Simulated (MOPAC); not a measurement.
## Frequency calculation, with input and output: C2H3IO (part 1 of 2)

The run: frequency calculation of C2H3IO, SMILES IC1CO1. Method and program: RM1, RHF (MOPAC 23.2.5).

The geometry was optimised with RM1.

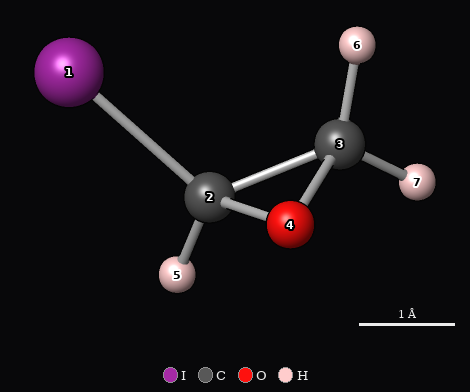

**Figure 1.** The input geometry (ball-and-stick view, seen at a tilt; atoms are numbered from 1 in the order of the input).

**Input (job.mop)**
```
RM1 FORCE THERMO AUX(PRECISION=9) THREADS=1
C2H3IO frequencies

I     -2.328834 +1    -0.135707 +1     0.125791 +1
C     -0.429673 +1     0.071012 +1    -0.573897 +1
C      0.634774 +1     0.018985 +1     0.465210 +1
O      0.379353 +1    -1.063854 +1    -0.423610 +1
H     -0.391083 +1     0.633165 +1    -1.516227 +1
H      0.396596 +1    -0.138750 +1     1.527261 +1
H      1.592949 +1     0.545570 +1     0.347560 +1
```

Hardware: 1 thread of Intel Xeon (Granite Rapids), 96 GiB of memory available, shared host.

Launched with:
```bash
mopac job.mop
```

**What the program printed**
```
MOPAC v23.2.5
RM1 CALCULATION RESULTS

 *  RM1        - The RM1 Hamiltonian to be used
 *  FORCE      - FORCE CALCULATION SPECIFIED
 *  THREADS=1  - MULTI-THREADING NOT USED
 *  AUX        - OUTPUT AUXILIARY INFORMATION
 *  THERMO     - THERMODYNAMIC QUANTITIES TO BE CALCULATED
RM1 FORCE THERMO AUX(PRECISION=9) THREADS=1
 C2H3IO frequencies

   ATOM   CHEMICAL          X               Y               Z
  NUMBER   SYMBOL      (ANGSTROMS)     (ANGSTROMS)     (ANGSTROMS)

     1       I         -2.32883400  *  -0.13570700  *   0.12579100  *
     2       C         -0.42967300  *   0.07101200  *  -0.57389700  *
     3       C          0.63477400  *   0.01898500  *   0.46521000  *
     4       O          0.37935300  *  -1.06385400  *  -0.42361000  *
     5       H         -0.39108300  *   0.63316500  *  -1.51622700  *
     6       H          0.39659600  *  -0.13875000  *   1.52726100  *
     7       H          1.59294900  *   0.54557000  *   0.34756000  *

          CARTESIAN COORDINATES

    NO.       ATOM           X           Y           Z

     1         I         -2.3288     -0.1357      0.1258
     2         C         -0.4297      0.0710     -0.5739
     3         C          0.6348      0.0190      0.4652
     4         O          0.3794     -1.0639     -0.4236
     5         H         -0.3911      0.6332     -1.5162
     6         H          0.3966     -0.1388      1.5273
     7         H          1.5929      0.5456      0.3476

           Empirical Formula: C2 H3 O I  =     7 atoms

      MOLECULAR POINT GROUP   :   C1

      RHF CALCULATION, NO. OF DOUBLY OCCUPIED LEVELS = 12

          HEAT OF FORMATION =      13.955136 KCALS/MOLE

          CARTESIAN COORDINATE DERIVATIVES

   NUMBER  ATOM         X            Y            Z

     1       I      0.013893     0.008933     0.009537
     2       C      0.008533    -0.016207    -0.044564
     3       C     -0.011866     0.006628     0.027751
     4       O     -0.021686     0.035101    -0.014768
     5       H     -0.002952    -0.021420     0.013123
     6       H     -0.005038    -0.010178     0.027268
     7       H      0.019116    -0.002856    -0.018347

 DIPOLE           X         Y         Z       TOTAL
 POINT-CHG.    -0.124     0.502    -1.743     1.818
 HYBRID         1.309    -0.014     0.111     1.314
 SUM            1.185     0.488    -1.633     2.076

          GRADIENT NORM =   0.08822

          MOLECULAR WEIGHT =  169.95

          ROTATIONAL CONSTANTS IN CM(-1)

          A =    0.61256673   B =    0.07176096   C =    0.06965848

           PRINCIPAL MOMENTS OF INERTIA IN UNITS OF 10**(-40)*GRAM-CM**2

          A =       45.6975   B =      390.0833   C =      401.8570

          ORIENTATION OF MOLECULE IN FORCE CALCULATION

    NO.       ATOM         X         Y         Z

     1          I      -0.6275   -0.1616   -0.1040
     2          C       1.4070   -0.1616   -0.1040
     3          C       2.0380    1.1865   -0.1040
     4          O       1.9952    0.3615    1.0559
     5          H       1.8242   -1.0745   -0.5491
     6          H       1.4344    2.1056   -0.0866
     7          H       3.0264    1.3694   -0.5499

    FIRST DERIVATIVES WILL BE USED IN THE CALCULATION OF SECOND DERIVATIVES

          ESTIMATED TIME TO COMPLETE CALCULATION =        0.00 SECONDS

    FOR POINT-GROUP C1   THERE ARE   1 UNIQUE SYMMETRY FUNCTIONS.

 STEP:   1 TIME =     0.00 SECS, INTEGRAL =      0.00 TIME LEFT: 172800.00
 STEP:   2 TIME =     0.00 SECS, INTEGRAL =      0.00 TIME LEFT: 172800.00
 STEP:   3 TIME =     0.00 SECS, INTEGRAL =      0.01 TIME LEFT: 172799.99
 STEP:   4 TIME =     0.00 SECS, INTEGRAL =      0.01 TIME LEFT: 172799.99
 STEP:   5 TIME =     0.00 SECS, INTEGRAL =      0.01 TIME LEFT: 172799.99
 STEP:   6 TIME =     0.00 SECS, INTEGRAL =      0.01 TIME LEFT: 172799.99
 STEP:   7 TIME =     0.00 SECS, INTEGRAL =      0.01 TIME LEFT: 172799.99
 STEP:   8 TIME =     0.00 SECS, INTEGRAL =      0.02 TIME LEFT: 172799.98
 STEP:   9 TIME =     0.00 SECS, INTEGRAL =      0.02 TIME LEFT: 172799.98
 STEP:  10 TIME =     0.00 SECS, INTEGRAL =      0.02 TIME LEFT: 172799.98
 STEP:  11 TIME =     0.00 SECS, INTEGRAL =      0.02 TIME LEFT: 172799.98
 STEP:  12 TIME =     0.00 SECS, INTEGRAL =      0.02 TIME LEFT: 172799.98
 STEP:  13 TIME =     0.00 SECS, INTEGRAL =      0.02 TIME LEFT: 172799.98
 STEP:  14 TIME =     0.00 SECS, INTEGRAL =      0.02 TIME LEFT: 172799.98
 STEP:  15 TIME =     0.00 SECS, INTEGRAL =      0.03 TIME LEFT: 172799.97
 STEP:  16 TIME =     0.00 SECS, INTEGRAL =      0.03 TIME LEFT: 172799.97
 STEP:  17 TIME =     0.00 SECS, INTEGRAL =      0.03 TIME LEFT: 172799.97
 STEP:  18 TIME =     0.00 SECS, INTEGRAL =      0.03 TIME LEFT: 172799.97
 STEP:  19 TIME =     0.00 SECS, INTEGRAL =      0.04 TIME LEFT: 172799.96
 STEP:  20 TIME =     0.00 SECS, INTEGRAL =      0.04 TIME LEFT: 172799.96
 STEP:  21 TIME =     0.00 SECS, INTEGRAL =      0.04 TIME LEFT: 172799.96

(To convert to Hartree/Bohr^2, multiply by (10^(-21) x N x a0^2)/(4.184 x 627.51) =  0.0642)

           FORCE MATRIX IN MILLIDYNES/ANGSTROM

                  I  1       C  2       C  3       O  4       H  5       H  6
 ------------------------------------------------------------------------------
     I    1   4.120205
     C    2   2.608069  14.583724
     C    3   0.465817   5.661323  15.745181
     O    4   0.905052   7.679309   7.071406  12.494866
     H    5   0.562160   4.550410   0.442277   0.573088   5.230627
     H    6   0.015772   0.498693   4.513023   0.576030   0.037663   5.136258
     H    7   0.022464   0.505959   4.507460   0.572076   0.012160   0.368949

                  H  7
 ------------------
     H    7   5.142843

          HEAT OF FORMATION =      13.955136 KCALS/MOLE

          ZERO POINT ENERGY      29.676 KCAL/MOL

           NORMAL COORDINATE ANALYSIS (Total motion = 1 Angstrom)

   Root No.       1         2         3         4         5         6         7         8

                 1 A       2 A       3 A       4 A       5 A       6 A       7 A       8 A

                 258.9     317.0     627.7     910.0     943.9    1045.0    1086.5    1122.5

           1   -0.0178   -0.0312   -0.0214    0.0046    0.0017    0.0002    0.0009   -0.0000
           2   -0.0137   -0.0067    0.0009   -0.0009   -0.0004    0.0004    0.0001   -0.0000
           3    0.0016   -0.0183    0.0012   -0.0003    0.0004   -0.0002   -0.0002    0.0001
           4   -0.0093    0.0027    0.1590   -0.0702   -0.0185   -0.0197   -0.0434    0.0409
           5    0.0963    0.0209   -0.0557    0.0338   -0.0292   -0.0746   -0.0540    0.0082
           6   -0.0340    0.1493   -0.0388    0.0166   -0.0057    0.0322    0.0156    0.1303
           7    0.1644    0.0061    0.0404    0.0169    0.0266   -0.0381    0.0520    0.0117
           8    0.0182    0.0222    0.0193   -0.0034    0.0388    0.0400   -0.0380    0.0586
           9    0.0133    0.0129    0.0127   -0.0039    0.0225    0.0364    0.0117   -0.1298
          10   -0.0065    0.2502    0.0150    0.0199   -0.0187    0.0179   -0.0072   -0.0508
          11    0.0182    0.0171    0.0173   -0.0162    0.0022    0.0220    0.0569   -0.0787
          12    0.0029    0.0192    0.0011   -0.0148   -0.0575   -0.0545   -0.0201   -0.0090
          13   -0.0319   -0.0533    0.1434   -0.1719   -0.0667    0.0599   -0.0084   -0.0004
          14    0.0881    0.0057   -0.0840   -0.0461   -0.2487    0.0382    0.1000    0.0996
          15   -0.0499    0.1198    0.0362    0.0779    0.4025   -0.1226   -0.2690   -0.1070
          16    0.3047    0.0069   -0.1615   -0.1898    0.0561    0.1827   -0.0879    0.1137
          17    0.1083    0.0204   -0.1055   -0.1254    0.0573    0.1706   -0.1222    0.1174
          18   -0.0100    0.1635   -0.1209   -0.2345    0.2696   -0.0953    0.2756    0.1428
          19    0.2163   -0.0989    0.0929    0.1021   -0.0018    0.1350   -0.0035    0.0712
          20   -0.1296    0.0301    0.2349    0.1793    0.0910   -0.1973    0.2002    0.2354
          21    0.0623   -0.2149    0.2255    0.2795   -0.0095    0.2943    0.0138    0.0929

   Root No.       9        10        11        12        13        14        15

                 9 A      10 A      11 A      12 A      13 A      14 A      15 A

                1163.7    1190.3    1304.9    1700.1    3013.2    3028.0    3047.1

           1   -0.0003   -0.0014    0.0002    0.0005   -0.0001    0.0000    0.0002
           2   -0.0000    0.0012    0.0000    0.0000   -0.0000    0.0000   -0.0001
           3   -0.0000    0.0005   -0.0000   -0.0001    0.0000   -0.0000   -0.0000
           4    0.0061   -0.0606   -0.0199   -0.1185   -0.0016    0.0003    0.0199
           5    0.0390    0.0101   -0.0219   -0.1477    0.0070    0.0000   -0.0509
           6   -0.0501    0.0045   -0.0173   -0.1153    0.0035    0.0016   -0.0249
           7   -0.0638    0.0161   -0.0089    0.0474    0.0465   -0.0170    0.0113
           8   -0.0755   -0.0146   -0.0329    0.1722   -0.0244   -0.0378   -0.0044
           9   -0.0609   -0.0076    0.0233   -0.1057   -0.0126    0.0163   -0.0048
          10    0.0294    0.0049    0.0064    0.0444    0.0003   -0.0006    0.0006
          11    0.0240   -0.0194    0.0034   -0.0156   -0.0001   -0.0005   -0.0008
          12    0.0390   -0.0165    0.0142    0.1696   -0.0004   -0.0011    0.0014
          13    0.0092    0.6741    0.0124    0.0398    0.0428   -0.0000   -0.2789
          14   -0.0254    0.2305   -0.0164   -0.1284   -0.0886    0.0048    0.6159
          15    0.0802    0.2294   -0.0025   -0.0484   -0.0451    0.0009    0.2980
          16    0.1446   -0.0577    0.3346   -0.0855   -0.2303   -0.2458   -0.0471
          17    0.0561   -0.0617    0.1997    0.0905    0.3769    0.3701    0.0851
          18    0.2897   -0.0205   -0.2146    0.0271    0.0013    0.0081    0.0016
          19    0.1013    0.0140   -0.1341    0.1206   -0.3448    0.4524   -0.0792
          20    0.0258    0.0446    0.4147   -0.0064   -0.0793    0.0834   -0.0185
          21    0.3363    0.0228   -0.0777   -0.0281    0.1579   -0.2038    0.0358

           MASS-WEIGHTED COORDINATE ANALYSIS (NORMAL COORDINATES)

   Root No.       1         2         3         4         5         6         7         8

                 1 A       2 A       3 A       4 A       5 A       6 A       7 A       8 A

                 258.9     317.0     627.7     910.0     943.9    1045.0    1086.5    1122.5

           1   -0.2370   -0.2810   -0.2988    0.0860    0.0291    0.0037    0.0159   -0.0004
           2   -0.1825   -0.0601    0.0126   -0.0166   -0.0068    0.0070    0.0021   -0.0000
           3    0.0210   -0.1648    0.0171   -0.0060    0.0071   -0.0039   -0.0037    0.0008
           4   -0.0382    0.0076    0.6843   -0.4033   -0.0982   -0.1036   -0.2393    0.1636
           5    0.3954    0.0578   -0.2396    0.1941   -0.1551   -0.3922   -0.2983    0.0330
           6   -0.1397    0.4132   -0.1670    0.0954   -0.0305    0.1692    0.0860    0.5214
           7    0.6753    0.0169    0.1738    0.0969    0.1417   -0.2003    0.2871    0.0468
           8    0.0749    0.0614    0.0829   -0.0198    0.2061    0.2106   -0.2094    0.2344
           9    0.0547    0.0357    0.0544   -0.0224    0.1195    0.1914    0.0646   -0.5192
          10   -0.0306    0.7993    0.0746    0.1316   -0.1148    0.1085   -0.0462   -0.2347
          11    0.0865    0.0546    0.0861   -0.1075    0.0137    0.1334    0.3626   -0.3632
          12    0.0138    0.0614    0.0053   -0.0978   -0.3532   -0.3308   -0.1283   -0.0416
          13   -0.0379   -0.0427    0.1787   -0.2860   -0.1028    0.0912   -0.0134   -0.0004
          14    0.1048    0.0046   -0.1047   -0.0766   -0.3832    0.0582    0.1598    0.1155
          15   -0.0593    0.0960    0.0451    0.1296    0.6201   -0.1868   -0.4300   -0.1240
          16    0.3625    0.0055   -0.2013   -0.3158    0.0865    0.2785   -0.1405    0.1318
          17    0.1288    0.0163   -0.1315   -0.2087    0.0883    0.2599   -0.1954    0.1360
          18   -0.0119    0.1311   -0.1508   -0.3902    0.4153   -0.1452    0.4406    0.1655
          19    0.2573   -0.0793    0.1158    0.1699   -0.0027    0.2057   -0.0056    0.0825
          20   -0.1542    0.0242    0.2928    0.2984    0.1401   -0.3006    0.3200    0.2728
          21    0.0742   -0.1723    0.2811    0.4651   -0.0146    0.4485    0.0220    0.1077

   Root No.       9        10        11        12        13        14        15

                 9 A      10 A      11 A      12 A      13 A      14 A      15 A

                1163.7    1190.3    1304.9    1700.1    3013.2    3028.0    3047.1

           1   -0.0043   -0.0199    0.0038    0.0046   -0.0011    0.0003    0.0027
           2   -0.0003    0.0166    0.0002    0.0001   -0.0000    0.0001   -0.0013
           3   -0.0002    0.0076   -0.0003   -0.0007    0.0002   -0.0000   -0.0006
           4    0.0297   -0.2630   -0.1043   -0.3191   -0.0087    0.0016    0.0882
           5    0.1911    0.0438   -0.1150   -0.3978    0.0386    0.0002   -0.2253
           6   -0.2459    0.0194   -0.0906   -0.3105    0.0193    0.0081   -0.1100
           7   -0.3127    0.0699   -0.0468    0.1278    0.2564   -0.0853    0.0499
           8   -0.3704   -0.0633   -0.1728    0.4638   -0.1344   -0.1896   -0.0195
           9   -0.2988   -0.0332    0.1222   -0.2846   -0.0697    0.0815   -0.0210
          10    0.1664    0.0245    0.0389    0.1381    0.0018   -0.0036    0.0030
          11    0.1362   -0.0972    0.0206   -0.0486   -0.0007   -0.0031   -0.0038
          12    0.2206   -0.0826    0.0858    0.5273   -0.0025   -0.0066    0.0072
          13    0.0131    0.8472    0.0188    0.0311    0.0683   -0.0001   -0.3576
          14   -0.0361    0.2896   -0.0249   -0.1002   -0.1414    0.0070    0.7897
          15    0.1139    0.2883   -0.0038   -0.0378   -0.0720    0.0014    0.3821
          16    0.2055   -0.0726    0.5086   -0.0667   -0.3676   -0.3568   -0.0604
          17    0.0797   -0.0775    0.3037    0.0706    0.6016    0.5374    0.1091
          18    0.4116   -0.0258   -0.3263    0.0211    0.0020    0.0118    0.0021
          19    0.1440    0.0176   -0.2039    0.0941   -0.5504    0.6569   -0.1015
          20    0.0366    0.0561    0.6305   -0.0050   -0.1266    0.1211   -0.0238
          21    0.4779    0.0287   -0.1181   -0.0219    0.2521   -0.2959    0.0459

          DESCRIPTION OF VIBRATIONS

 VIBRATION          1    1A          ATOM PAIR     ENERGY CONTRIBUTION    RADIAL
 FREQUENCY           258.91         C 2 -- C 3         +18.9% (277.9%)      0.0%
 TRANSITION DIPOLE   0.1211         I 1 -- C 3         +18.5% (274.8%)     96.2%
 TRAVEL (Ang.)       0.2543         C 3 -- O 4         +18.2% (272.8%)      0.1%
 REDUCED MASS        4.0286         C 3 -- H 6         +16.5% (259.5%)     44.2%
 EFFECTIVE MASS     60.5244         C 3 -- H 7         +10.7% (208.9%)     78.1%
 FORCE CONSTANT      0.1591

 VIBRATION          2    2A          ATOM PAIR     ENERGY CONTRIBUTION    RADIAL
 FREQUENCY           316.97         I 1 -- O 4         +19.6% (153.5%)     95.2%
 TRANSITION DIPOLE   0.3164         C 3 -- O 4         +18.5% (149.0%)      0.0%
 TRAVEL (Ang.)       0.1576         I 1 -- C 2         +15.7% (137.1%)     19.3%
 REDUCED MASS        8.5640         C 2 -- C 3         +15.0% (134.2%)      0.0%
 EFFECTIVE MASS     29.6473         C 2 -- H 5         +12.7% (123.4%)     22.3%
 FORCE CONSTANT      0.5069         C 2 -- O 4         +12.6% (123.2%)      0.2%

 VIBRATION          3    3A          ATOM PAIR     ENERGY CONTRIBUTION    RADIAL
 FREQUENCY           627.68         I 1 -- C 2         +23.9% (114.9%)     90.8%
 TRANSITION DIPOLE   0.7941         C 2 -- C 3         +22.2% (110.9%)      1.4%
 TRAVEL (Ang.)       0.1502         C 2 -- O 4         +21.5% (109.2%)      0.0%
 REDUCED MASS        4.7649         C 2 -- H 5         +13.8% ( 87.5%)     47.8%
 EFFECTIVE MASS     18.0000
 FORCE CONSTANT      1.1061

 VIBRATION          4    4A          ATOM PAIR     ENERGY CONTRIBUTION    RADIAL
 FREQUENCY           910.02         C 3 -- H 7         +21.3% ( 59.7%)      1.8%
 TRANSITION DIPOLE   0.2947         C 3 -- H 6         +20.0% ( 58.0%)      1.2%
 TRAVEL (Ang.)       0.3101         C 2 -- O 4         +14.6% ( 49.5%)      0.6%
 REDUCED MASS        0.7706         C 2 -- C 3         +14.4% ( 49.1%)      0.1%
 EFFECTIVE MASS      4.4120         I 1 -- C 2         +13.8% ( 48.0%)     81.4%
 FORCE CONSTANT      0.3760         C 2 -- H 5         +13.2% ( 47.1%)     74.2%

 VIBRATION          5    5A          ATOM PAIR     ENERGY CONTRIBUTION    RADIAL
 FREQUENCY           943.89         C 2 -- H 5         +29.7% ( 73.3%)      1.2%
 TRANSITION DIPOLE   0.4885         C 3 -- O 4         +13.8% ( 50.0%)     21.7%
 TRAVEL (Ang.)       0.3145         C 2 -- C 3         +12.3% ( 47.1%)     87.4%
 REDUCED MASS        0.7225         C 3 -- H 6         +11.6% ( 45.9%)      3.9%
 EFFECTIVE MASS      4.5659         I 1 -- O 4         +10.6% ( 43.8%)     48.0%
 FORCE CONSTANT      0.3792
```

Run time: the MOPAC run behind this (7 atoms in its input) needed 0.06 s of wall time on one thread of Intel Xeon 6975P-C (Granite Rapids). The machine was shared with other jobs.
